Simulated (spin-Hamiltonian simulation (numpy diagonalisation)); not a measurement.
# A phosphorus-centred radical: spin levels against field

Levels of a spin Hamiltonian for a phosphorus-centred radical with the field along y. Spin S = 1/2; g = 1.9988, 2.0012 and 2.0021 along x, y and z; A⊥(³¹P) = 718 MHz and A∥(³¹P) = 1310 MHz.

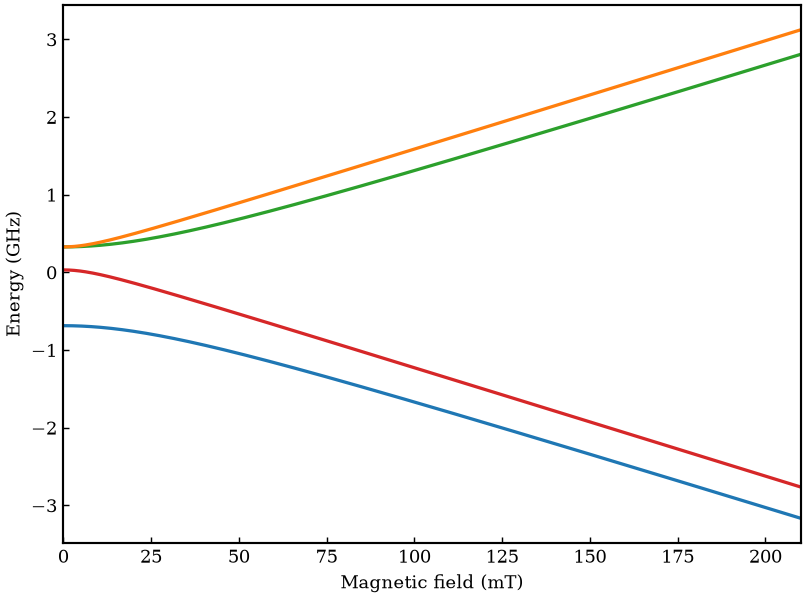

The diagram has 4 levels: 2S + 1 = 2 for the electron spin times 2I + 1 = 2 for the ³¹P nucleus. At zero field they fall into three groups between 0 and 1010 MHz above the lowest. The splitting comes from the hyperfine coupling alone. Towards strong fields the slopes approach ±g μ_B/2h = ±14.0 GHz/T.

Values given without a source come from calculations.
